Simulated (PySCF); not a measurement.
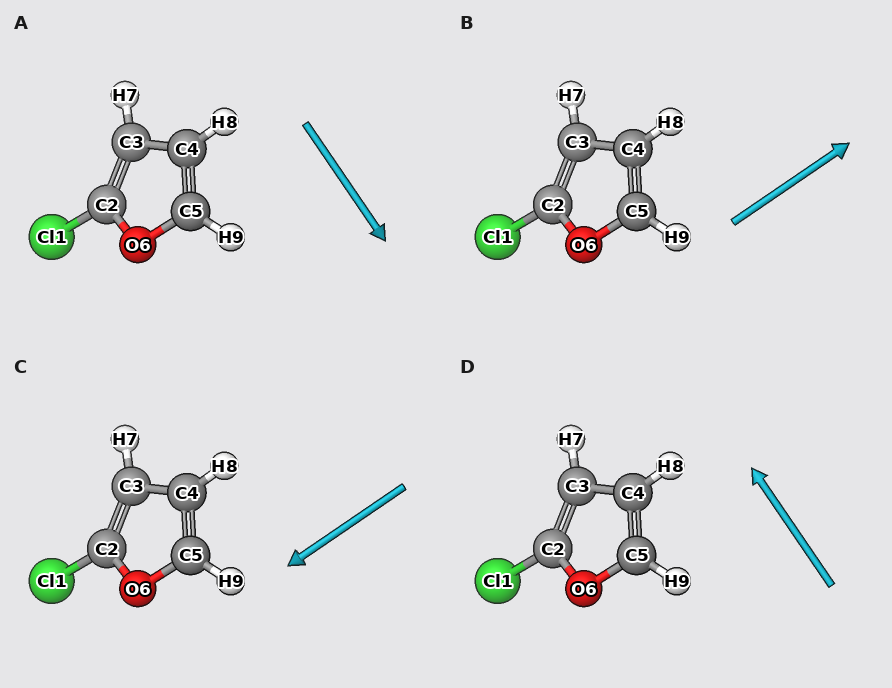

The same molecule four times, each with an arrow. Geometry: a frame of a GFN2-xTB molecular-dynamics simulation, not a minimum. Method: PBE0/pcSseg-1, gas phase (PySCF 2.14.0).

Which arrow points along the dipole moment, from the negative to the positive end?

Answer. B. The dipole moment is 1.81 D; it points from the side of Cl1 to the side of H8 (the outermost atoms at the two ends).

Timing: the PBE0/pcSseg-1 NMR shielding run behind this (9 atoms in its input) took 30 s on one thread (processor not recorded).
